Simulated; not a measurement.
Run report: C2H7F3Si, molecular dynamics (part 1 of 4)

System: C2H7F3Si.
Method: RKS PBE-D4/def2-SVP.

It belongs to a series of runs on one base structure; here: dynamics from the highest image of the converged band. Figures and captions count atoms from 1; the log counts them from 0 in places.

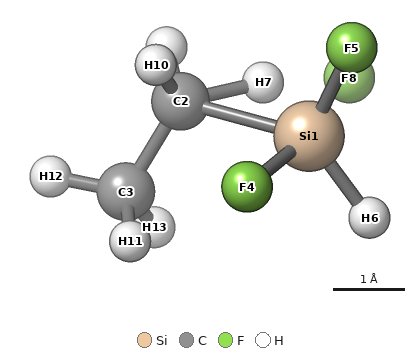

**Figure 1.** The structure as given in the input (ball-and-stick view, seen at an oblique angle; atoms are numbered from 1 in the order of the input). Bond lengths as drawn: C–C 1.53 Å, C–H 1.11 to 1.33 Å, C–Si 2.10 Å, F–Si 1.63 to 1.66 Å and H–Si 1.49 Å.

Input
```yaml
crystal:
  periodic: [false, false, false]
  atoms:
    - { symbol: Si, position_ang: [-0.169379, -0.008147, 1.447223] }
    - { symbol: C, position_ang: [0.573762, 0.196688, -0.509299] }
    - { symbol: C, position_ang: [-0.577695, 0.048954, -1.510109] }
    - { symbol: F, position_ang: [-1.137019, 1.301746, 1.143109] }
    - { symbol: F, position_ang: [0.831359, 0.666327, 2.543228] }
    - { symbol: H, position_ang: [-1.227957, -0.959707, 1.872328] }
    - { symbol: H, position_ang: [0.945482, -0.810176, 0.281137] }
    - { symbol: F, position_ang: [1.013809, -1.494293, 1.306539] }
    - { symbol: H, position_ang: [1.513871, -0.230345, -0.95026] }
    - { symbol: H, position_ang: [0.862688, 1.250674, -0.31714] }
    - { symbol: H, position_ang: [-1.468214, 0.601784, -1.157436] }
    - { symbol: H, position_ang: [-0.298973, 0.450637, -2.504402] }
    - { symbol: H, position_ang: [-0.861738, -1.014042, -1.644917] }
basis:
  gaussian: { orbitals: def2-SVP }
hamiltonian:
  xc: pbe
  dispersion: d4
md:
  timestep: 0.5
  n_steps: 200
  ensemble: nve
  temperature: 300.0
  initial_velocities: maxwell_boltzmann
  seed: 10937
```

Hardware: 4 threads of Arm Neoverse N1, 16 GiB of memory available, shared host.

Launched with:
```bash
dft run input.yaml --threads 4 --pin off --max-ram 5120MiB --backend cpu --events-out ev --progress --plain --runs-dir out
```

What the program printed
```
Engine: dft, aarch64-unknown-linux-gnu
Functional definition: PBE
  parameter kappa = 0.804
  parameter beta = 0.06672455060314922
  exchange = pbe_x(kappa = kappa, mu = beta*pi^2/3)
  correlation = pbe_c(beta = beta)
1362 factors; their error is unknown
mean field evaluation 1: about -18183.0814 eV, gradient 7.0e1 eV
mean field evaluation 2: about -18167.0455 eV, gradient 1.1e2 eV
mean field evaluation 4: about -18193.3364 eV, gradient 6.5e0 eV
mean field evaluation 8: about -18193.4162 eV, gradient 1.2e-1 eV
mean field evaluation 16: about -18193.3315 eV, gradient 2.1e-3 eV
mean field -18193.33145380 eV, -668.5925990443 hartree, gradient 1.1e-5 eV, S^2 0.000000; 0 other end points of the search recorded, 0 dependent functions left out
the calculation of the forces begins
reference -18193.33148812 eV, -668.5926003055 hartree; 30, 30 occupied and 93, 93 virtual orbitals, 1362 factors
md step     0: t =     0.00 fs  T =   300.0 K  F+E_penalty+E_count = -18193.58017965 eV  E_kin = 0.426558 eV  conserved = -18193.15362165 eV  (31 SCF iters)
these checks for a lower state are left out or cut short: starts, cluster_reference, orbital_swaps, neighbouring_geometries, increment
1362 factors; their error is unknown
mean field -18193.32057133 eV, -668.5921991206 hartree, gradient 2.0e-5 eV, S^2 0.000000; 0 other end points of the search recorded, 0 dependent functions left out
the calculation of the forces begins
reference -18193.32060570 eV, -668.5922003838 hartree; 30, 30 occupied and 93, 93 virtual orbitals, 1362 factors
md step     1: t =     0.50 fs  T =   292.5 K  F+E_penalty+E_count = -18193.56927031 eV  E_kin = 0.415948 eV  conserved = -18193.15332218 eV  (30 SCF iters)
[... from here on the SCF iterations and repeated set-up lines of each step are left out, up to the last step ...]
md step     2: t =     1.00 fs  T =   272.4 K  F+E_penalty+E_count = -18193.54009088 eV  E_kin = 0.387268 eV  conserved = -18193.15282305 eV  (31 SCF iters)
md step     3: t =     1.50 fs  T =   244.6 K  F+E_penalty+E_count = -18193.50009820 eV  E_kin = 0.347820 eV  conserved = -18193.15227867 eV  (30 SCF iters)
md step     4: t =     2.00 fs  T =   215.1 K  F+E_penalty+E_count = -18193.45768209 eV  E_kin = 0.305873 eV  conserved = -18193.15180869 eV  (30 SCF iters)
md step     5: t =     2.50 fs  T =   189.0 K  F+E_penalty+E_count = -18193.42022086 eV  E_kin = 0.268732 eV  conserved = -18193.15148885 eV  (31 SCF iters)
md step     6: t =     3.00 fs  T =   169.8 K  F+E_penalty+E_count = -18193.39280859 eV  E_kin = 0.241455 eV  conserved = -18193.15135341 eV  (31 SCF iters)
md step     7: t =     3.50 fs  T =   159.1 K  F+E_penalty+E_count = -18193.37764835 eV  E_kin = 0.226245 eV  conserved = -18193.15140302 eV  (32 SCF iters)
md step     8: t =     4.00 fs  T =   156.4 K  F+E_penalty+E_count = -18193.37400963 eV  E_kin = 0.222396 eV  conserved = -18193.15161347 eV  (32 SCF iters)
md step     9: t =     4.50 fs  T =   159.4 K  F+E_penalty+E_count = -18193.37861856 eV  E_kin = 0.226677 eV  conserved = -18193.15194201 eV  (32 SCF iters)
md step    10: t =     5.00 fs  T =   164.6 K  F+E_penalty+E_count = -18193.38638558 eV  E_kin = 0.234059 eV  conserved = -18193.15232635 eV  (32 SCF iters)
md step    11: t =     5.50 fs  T =   168.0 K  F+E_penalty+E_count = -18193.39147971 eV  E_kin = 0.238805 eV  conserved = -18193.15267468 eV  (32 SCF iters)
md step    12: t =     6.00 fs  T =   166.0 K  F+E_penalty+E_count = -18193.38884718 eV  E_kin = 0.235985 eV  conserved = -18193.15286237 eV  (32 SCF iters)
md step    13: t =     6.50 fs  T =   157.1 K  F+E_penalty+E_count = -18193.37615864 eV  E_kin = 0.223398 eV  conserved = -18193.15276081 eV  (32 SCF iters)
md step    14: t =     7.00 fs  T =   143.0 K  F+E_penalty+E_count = -18193.35568893 eV  E_kin = 0.203374 eV  conserved = -18193.15231521 eV  (32 SCF iters)
md step    15: t =     7.50 fs  T =   128.9 K  F+E_penalty+E_count = -18193.33492120 eV  E_kin = 0.183272 eV  conserved = -18193.15164870 eV  (32 SCF iters)
md step    16: t =     8.00 fs  T =   121.9 K  F+E_penalty+E_count = -18193.32443479 eV  E_kin = 0.173352 eV  conserved = -18193.15108294 eV  (32 SCF iters)
md step    17: t =     8.50 fs  T =   128.0 K  F+E_penalty+E_count = -18193.33296403 eV  E_kin = 0.181991 eV  conserved = -18193.15097263 eV  (32 SCF iters)
md step    18: t =     9.00 fs  T =   148.2 K  F+E_penalty+E_count = -18193.36215189 eV  E_kin = 0.210717 eV  conserved = -18193.15143507 eV  (32 SCF iters)
md step    19: t =     9.50 fs  T =   177.7 K  F+E_penalty+E_count = -18193.40486098 eV  E_kin = 0.252622 eV  conserved = -18193.15223864 eV  (30 SCF iters)
md step    20: t =    10.00 fs  T =   207.9 K  F+E_penalty+E_count = -18193.44859112 eV  E_kin = 0.295611 eV  conserved = -18193.15297993 eV  (32 SCF iters)
md step    21: t =    10.50 fs  T =   230.8 K  F+E_penalty+E_count = -18193.48150748 eV  E_kin = 0.328148 eV  conserved = -18193.15335973 eV  (31 SCF iters)
md step    22: t =    11.00 fs  T =   241.8 K  F+E_penalty+E_count = -18193.49709917 eV  E_kin = 0.343790 eV  conserved = -18193.15330869 eV  (32 SCF iters)
md step    23: t =    11.50 fs  T =   240.9 K  F+E_penalty+E_count = -18193.49546778 eV  E_kin = 0.342528 eV  conserved = -18193.15293934 eV  (32 SCF iters)
md step    24: t =    12.00 fs  T =   231.7 K  F+E_penalty+E_count = -18193.48182221 eV  E_kin = 0.329395 eV  conserved = -18193.15242760 eV  (32 SCF iters)
md step    25: t =    12.50 fs  T =   219.4 K  F+E_penalty+E_count = -18193.46383424 eV  E_kin = 0.311903 eV  conserved = -18193.15193137 eV  (32 SCF iters)
md step    26: t =    13.00 fs  T =   209.3 K  F+E_penalty+E_count = -18193.44915168 eV  E_kin = 0.297596 eV  conserved = -18193.15155612 eV  (32 SCF iters)
md step    27: t =    13.50 fs  T =   205.6 K  F+E_penalty+E_count = -18193.44367243 eV  E_kin = 0.292321 eV  conserved = -18193.15135164 eV  (32 SCF iters)
md step    28: t =    14.00 fs  T =   210.5 K  F+E_penalty+E_count = -18193.45067404 eV  E_kin = 0.299349 eV  conserved = -18193.15132524 eV  (32 SCF iters)
md step    29: t =    14.50 fs  T =   224.5 K  F+E_penalty+E_count = -18193.47063077 eV  E_kin = 0.319172 eV  conserved = -18193.15145853 eV  (31 SCF iters)
md step    30: t =    15.00 fs  T =   246.0 K  F+E_penalty+E_count = -18193.50147157 eV  E_kin = 0.349750 eV  conserved = -18193.15172171 eV  (30 SCF iters)
md step    31: t =    15.50 fs  T =   272.2 K  F+E_penalty+E_count = -18193.53907143 eV  E_kin = 0.386994 eV  conserved = -18193.15207748 eV  (32 SCF iters)
md step    32: t =    16.00 fs  T =   299.2 K  F+E_penalty+E_count = -18193.57790225 eV  E_kin = 0.425427 eV  conserved = -18193.15247526 eV  (31 SCF iters)
md step    33: t =    16.50 fs  T =   322.9 K  F+E_penalty+E_count = -18193.61191743 eV  E_kin = 0.459080 eV  conserved = -18193.15283786 eV  (31 SCF iters)
md step    34: t =    17.00 fs  T =   339.5 K  F+E_penalty+E_count = -18193.63583189 eV  E_kin = 0.482774 eV  conserved = -18193.15305742 eV  (31 SCF iters, 3 dispersion substeps)
md step    35: t =    17.50 fs  T =   347.3 K  F+E_penalty+E_count = -18193.64682085 eV  E_kin = 0.493806 eV  conserved = -18193.15301502 eV  (30 SCF iters, 3 dispersion substeps)
md step    36: t =    18.00 fs  T =   347.1 K  F+E_penalty+E_count = -18193.64623793 eV  E_kin = 0.493583 eV  conserved = -18193.15265491 eV  (31 SCF iters, 3 dispersion substeps)
md step    37: t =    18.50 fs  T =   343.4 K  F+E_penalty+E_count = -18193.64027539 eV  E_kin = 0.488204 eV  conserved = -18193.15207142 eV  (30 SCF iters, 3 dispersion substeps)
md step    38: t =    19.00 fs  T =   342.4 K  F+E_penalty+E_count = -18193.63832048 eV  E_kin = 0.486789 eV  conserved = -18193.15153155 eV  (31 SCF iters, 3 dispersion substeps)
md step    39: t =    19.50 fs  T =   349.9 K  F+E_penalty+E_count = -18193.64884714 eV  E_kin = 0.497507 eV  conserved = -18193.15134028 eV  (30 SCF iters, 3 dispersion substeps)
md step    40: t =    20.00 fs  T =   368.0 K  F+E_penalty+E_count = -18193.67489724 eV  E_kin = 0.523282 eV  conserved = -18193.15161558 eV  (31 SCF iters, 3 dispersion substeps)
md step    41: t =    20.50 fs  T =   394.0 K  F+E_penalty+E_count = -18193.71235926 eV  E_kin = 0.560169 eV  conserved = -18193.15219054 eV  (31 SCF iters, 3 dispersion substeps)
md step    42: t =    21.00 fs  T =   421.7 K  F+E_penalty+E_count = -18193.75241075 eV  E_kin = 0.599658 eV  conserved = -18193.15275228 eV  (31 SCF iters, 3 dispersion substeps)
md step    43: t =    21.50 fs  T =   445.3 K  F+E_penalty+E_count = -18193.78617701 eV  E_kin = 0.633113 eV  conserved = -18193.15306416 eV  (32 SCF iters, 3 dispersion substeps)
md step    44: t =    22.00 fs  T =   460.9 K  F+E_penalty+E_count = -18193.80839871 eV  E_kin = 0.655329 eV  conserved = -18193.15306949 eV  (31 SCF iters, 3 dispersion substeps)
md step    45: t =    22.50 fs  T =   468.1 K  F+E_penalty+E_count = -18193.81848609 eV  E_kin = 0.665637 eV  conserved = -18193.15284944 eV  (31 SCF iters, 3 dispersion substeps)
md step    46: t =    23.00 fs  T =   469.1 K  F+E_penalty+E_count = -18193.81945515 eV  E_kin = 0.666927 eV  conserved = -18193.15252777 eV  (32 SCF iters, 3 dispersion substeps)
md step    47: t =    23.50 fs  T =   466.9 K  F+E_penalty+E_count = -18193.81607749 eV  E_kin = 0.663868 eV  conserved = -18193.15220959 eV  (32 SCF iters, 3 dispersion substeps)
md step    48: t =    24.00 fs  T =   465.1 K  F+E_penalty+E_count = -18193.81322557 eV  E_kin = 0.661266 eV  conserved = -18193.15195955 eV  (32 SCF iters, 3 dispersion substeps)
md step    49: t =    24.50 fs  T =   466.3 K  F+E_penalty+E_count = -18193.81480236 eV  E_kin = 0.662997 eV  conserved = -18193.15180581 eV  (32 SCF iters, 3 dispersion substeps)
md step    50: t =    25.00 fs  T =   472.3 K  F+E_penalty+E_count = -18193.82323616 eV  E_kin = 0.671483 eV  conserved = -18193.15175326 eV  (32 SCF iters, 3 dispersion substeps)
md step    51: t =    25.50 fs  T =   483.6 K  F+E_penalty+E_count = -18193.83935289 eV  E_kin = 0.687555 eV  conserved = -18193.15179827 eV  (32 SCF iters, 3 dispersion substeps)
md step    52: t =    26.00 fs  T =   499.7 K  F+E_penalty+E_count = -18193.86241929 eV  E_kin = 0.710483 eV  conserved = -18193.15193601 eV  (32 SCF iters, 3 dispersion substeps)
md step    53: t =    26.50 fs  T =   519.1 K  F+E_penalty+E_count = -18193.89024871 eV  E_kin = 0.738092 eV  conserved = -18193.15215673 eV  (32 SCF iters, 3 dispersion substeps)
md step    54: t =    27.00 fs  T =   539.4 K  F+E_penalty+E_count = -18193.91941626 eV  E_kin = 0.766984 eV  conserved = -18193.15243268 eV  (32 SCF iters, 3 dispersion substeps)
md step    55: t =    27.50 fs  T =   557.8 K  F+E_penalty+E_count = -18193.94576902 eV  E_kin = 0.793067 eV  conserved = -18193.15270228 eV  (31 SCF iters, 3 dispersion substeps)
md step    56: t =    28.00 fs  T =   571.5 K  F+E_penalty+E_count = -18193.96544285 eV  E_kin = 0.812575 eV  conserved = -18193.15286815 eV  (31 SCF iters, 3 dispersion substeps)
md step    57: t =    28.50 fs  T =   579.2 K  F+E_penalty+E_count = -18193.97637899 eV  E_kin = 0.823554 eV  conserved = -18193.15282458 eV  (31 SCF iters, 3 dispersion substeps)
md step    58: t =    29.00 fs  T =   581.8 K  F+E_penalty+E_count = -18193.97983697 eV  E_kin = 0.827303 eV  conserved = -18193.15253439 eV  (31 SCF iters, 3 dispersion substeps)
md step    59: t =    29.50 fs  T =   582.8 K  F+E_penalty+E_count = -18193.98078744 eV  E_kin = 0.828681 eV  conserved = -18193.15210608 eV  (29 SCF iters, 3 dispersion substeps)
md step    60: t =    30.00 fs  T =   586.8 K  F+E_penalty+E_count = -18193.98611894 eV  E_kin = 0.834334 eV  conserved = -18193.15178449 eV  (31 SCF iters, 3 dispersion substeps)
md step    61: t =    30.50 fs  T =   597.2 K  F+E_penalty+E_count = -18194.00093932 eV  E_kin = 0.849146 eV  conserved = -18193.15179334 eV  (31 SCF iters, 3 dispersion substeps)
md step    62: t =    31.00 fs  T =   614.1 K  F+E_penalty+E_count = -18194.02530349 eV  E_kin = 0.873163 eV  conserved = -18193.15214023 eV  (31 SCF iters, 3 dispersion substeps)
md step    63: t =    31.50 fs  T =   634.0 K  F+E_penalty+E_count = -18194.05411946 eV  E_kin = 0.901527 eV  conserved = -18193.15259257 eV  (31 SCF iters, 3 dispersion substeps)
md step    64: t =    32.00 fs  T =   652.4 K  F+E_penalty+E_count = -18194.08052564 eV  E_kin = 0.927653 eV  conserved = -18193.15287270 eV  (30 SCF iters, 3 dispersion substeps)
md step    65: t =    32.50 fs  T =   666.1 K  F+E_penalty+E_count = -18194.09999946 eV  E_kin = 0.947136 eV  conserved = -18193.15286350 eV  (31 SCF iters, 3 dispersion substeps)
md step    66: t =    33.00 fs  T =   674.9 K  F+E_penalty+E_count = -18194.11221496 eV  E_kin = 0.959570 eV  conserved = -18193.15264546 eV  (32 SCF iters, 3 dispersion substeps)
md step    67: t =    33.50 fs  T =   680.6 K  F+E_penalty+E_count = -18194.12003433 eV  E_kin = 0.967657 eV  conserved = -18193.15237782 eV  (32 SCF iters, 3 dispersion substeps)
md step    68: t =    34.00 fs  T =   685.8 K  F+E_penalty+E_count = -18194.12722120 eV  E_kin = 0.975044 eV  conserved = -18193.15217770 eV  (32 SCF iters, 3 dispersion substeps)
md step    69: t =    34.50 fs  T =   692.5 K  F+E_penalty+E_count = -18194.13667427 eV  E_kin = 0.984600 eV  conserved = -18193.15207418 eV  (31 SCF iters, 3 dispersion substeps)
md step    70: t =    35.00 fs  T =   701.8 K  F+E_penalty+E_count = -18194.14990326 eV  E_kin = 0.997865 eV  conserved = -18193.15203798 eV  (32 SCF iters, 3 dispersion substeps)
md step    71: t =    35.50 fs  T =   714.1 K  F+E_penalty+E_count = -18194.16739959 eV  E_kin = 1.015371 eV  conserved = -18193.15202813 eV  (32 SCF iters, 3 dispersion substeps)
md step    72: t =    36.00 fs  T =   729.5 K  F+E_penalty+E_count = -18194.18921445 eV  E_kin = 1.037190 eV  conserved = -18193.15202437 eV  (32 SCF iters, 3 dispersion substeps)
md step    73: t =    36.50 fs  T =   747.8 K  F+E_penalty+E_count = -18194.21524790 eV  E_kin = 1.063213 eV  conserved = -18193.15203468 eV  (32 SCF iters, 3 dispersion substeps)
md step    74: t =    37.00 fs  T =   768.7 K  F+E_penalty+E_count = -18194.24512761 eV  E_kin = 1.093043 eV  conserved = -18193.15208488 eV  (32 SCF iters, 3 dispersion substeps)
md step    75: t =    37.50 fs  T =   791.7 K  F+E_penalty+E_count = -18194.27786108 eV  E_kin = 1.125665 eV  conserved = -18193.15219621 eV  (32 SCF iters, 3 dispersion substeps)
md step    76: t =    38.00 fs  T =   815.3 K  F+E_penalty+E_count = -18194.31159689 eV  E_kin = 1.159234 eV  conserved = -18193.15236310 eV  (32 SCF iters, 3 dispersion substeps)
md step    77: t =    38.50 fs  T =   837.8 K  F+E_penalty+E_count = -18194.34380014 eV  E_kin = 1.191261 eV  conserved = -18193.15253880 eV  (32 SCF iters, 3 dispersion substeps)
md step    78: t =    39.00 fs  T =   857.6 K  F+E_penalty+E_count = -18194.37200871 eV  E_kin = 1.219369 eV  conserved = -18193.15263943 eV  (29 SCF iters, 3 dispersion substeps)
md step    79: t =    39.50 fs  T =   873.9 K  F+E_penalty+E_count = -18194.39507701 eV  E_kin = 1.242499 eV  conserved = -18193.15257846 eV  (30 SCF iters, 3 dispersion substeps)
md step    80: t =    40.00 fs  T =   887.6 K  F+E_penalty+E_count = -18194.41437627 eV  E_kin = 1.262044 eV  conserved = -18193.15233263 eV  (30 SCF iters, 3 dispersion substeps)
md step    81: t =    40.50 fs  T =   901.6 K  F+E_penalty+E_count = -18194.43398933 eV  E_kin = 1.281989 eV  conserved = -18193.15200017 eV  (31 SCF iters, 3 dispersion substeps)
md step    82: t =    41.00 fs  T =   919.4 K  F+E_penalty+E_count = -18194.45910042 eV  E_kin = 1.307317 eV  conserved = -18193.15178334 eV  (30 SCF iters, 3 dispersion substeps)
md step    83: t =    41.50 fs  T =   943.2 K  F+E_penalty+E_count = -18194.49295825 eV  E_kin = 1.341102 eV  conserved = -18193.15185592 eV  (31 SCF iters, 3 dispersion substeps)
md step    84: t =    42.00 fs  T =   972.1 K  F+E_penalty+E_count = -18194.53436676 eV  E_kin = 1.382158 eV  conserved = -18193.15220914 eV  (31 SCF iters, 3 dispersion substeps)
md step    85: t =    42.50 fs  T =  1002.4 K  F+E_penalty+E_count = -18194.57785358 eV  E_kin = 1.425213 eV  conserved = -18193.15264076 eV  (31 SCF iters, 3 dispersion substeps)
md step    86: t =    43.00 fs  T =  1029.5 K  F+E_penalty+E_count = -18194.61666083 eV  E_kin = 1.463752 eV  conserved = -18193.15290888 eV  (31 SCF iters, 3 dispersion substeps)
md step    87: t =    43.50 fs  T =  1050.4 K  F+E_penalty+E_count = -18194.64636370 eV  E_kin = 1.493464 eV  conserved = -18193.15290019 eV  (30 SCF iters, 3 dispersion substeps)
md step    88: t =    44.00 fs  T =  1064.8 K  F+E_penalty+E_count = -18194.66665317 eV  E_kin = 1.513978 eV  conserved = -18193.15267503 eV  (30 SCF iters, 3 dispersion substeps)
md step    89: t =    44.50 fs  T =  1074.8 K  F+E_penalty+E_count = -18194.68057497 eV  E_kin = 1.528192 eV  conserved = -18193.15238318 eV  (31 SCF iters, 3 dispersion substeps)
md step    90: t =    45.00 fs  T =  1083.2 K  F+E_penalty+E_count = -18194.69235011 eV  E_kin = 1.540193 eV  conserved = -18193.15215715 eV  (31 SCF iters, 3 dispersion substeps)
md step    91: t =    45.50 fs  T =  1092.5 K  F+E_penalty+E_count = -18194.70536548 eV  E_kin = 1.553314 eV  conserved = -18193.15205160 eV  (31 SCF iters, 3 dispersion substeps)
md step    92: t =    46.00 fs  T =  1103.6 K  F+E_penalty+E_count = -18194.72127179 eV  E_kin = 1.569225 eV  conserved = -18193.15204716 eV  (30 SCF iters, 3 dispersion substeps)
md step    93: t =    46.50 fs  T =  1116.9 K  F+E_penalty+E_count = -18194.74018803 eV  E_kin = 1.588096 eV  conserved = -18193.15209169 eV  (31 SCF iters, 3 dispersion substeps)
md step    94: t =    47.00 fs  T =  1131.8 K  F+E_penalty+E_count = -18194.76144127 eV  E_kin = 1.609300 eV  conserved = -18193.15214166 eV  (31 SCF iters, 3 dispersion substeps)
md step    95: t =    47.50 fs  T =  1147.8 K  F+E_penalty+E_count = -18194.78422078 eV  E_kin = 1.632037 eV  conserved = -18193.15218363 eV  (30 SCF iters, 3 dispersion substeps)
md step    96: t =    48.00 fs  T =  1164.4 K  F+E_penalty+E_count = -18194.80780916 eV  E_kin = 1.655578 eV  conserved = -18193.15223137 eV  (31 SCF iters, 3 dispersion substeps)
md step    97: t =    48.50 fs  T =  1180.9 K  F+E_penalty+E_count = -18194.83141834 eV  E_kin = 1.679112 eV  conserved = -18193.15230658 eV  (28 SCF iters, 3 dispersion substeps)
md step    98: t =    49.00 fs  T =  1196.7 K  F+E_penalty+E_count = -18194.85391314 eV  E_kin = 1.701499 eV  conserved = -18193.15241422 eV  (31 SCF iters, 3 dispersion substeps)
md step    99: t =    49.50 fs  T =  1210.6 K  F+E_penalty+E_count = -18194.87378304 eV  E_kin = 1.721258 eV  conserved = -18193.15252457 eV  (31 SCF iters, 3 dispersion substeps)
md step   100: t =    50.00 fs  T =  1221.7 K  F+E_penalty+E_count = -18194.88961429 eV  E_kin = 1.737039 eV  conserved = -18193.15257562 eV  (31 SCF iters, 3 dispersion substeps)
md step   101: t =    50.50 fs  T =  1229.7 K  F+E_penalty+E_count = -18194.90101345 eV  E_kin = 1.748511 eV  conserved = -18193.15250259 eV  (31 SCF iters, 3 dispersion substeps)
md step   102: t =    51.00 fs  T =  1235.9 K  F+E_penalty+E_count = -18194.90950350 eV  E_kin = 1.757208 eV  conserved = -18193.15229506 eV  (30 SCF iters, 3 dispersion substeps)
md step   103: t =    51.50 fs  T =  1242.4 K  F+E_penalty+E_count = -18194.91856322 eV  E_kin = 1.766520 eV  conserved = -18193.15204312 eV  (31 SCF iters, 3 dispersion substeps)
```

The PBE-D4/def2-SVP dynamics run behind this (13 atoms in its input) took 7.2 min of wall time on 4 threads of Arm Neoverse N1. The machine was shared, so the time is rough. The program was a development build.
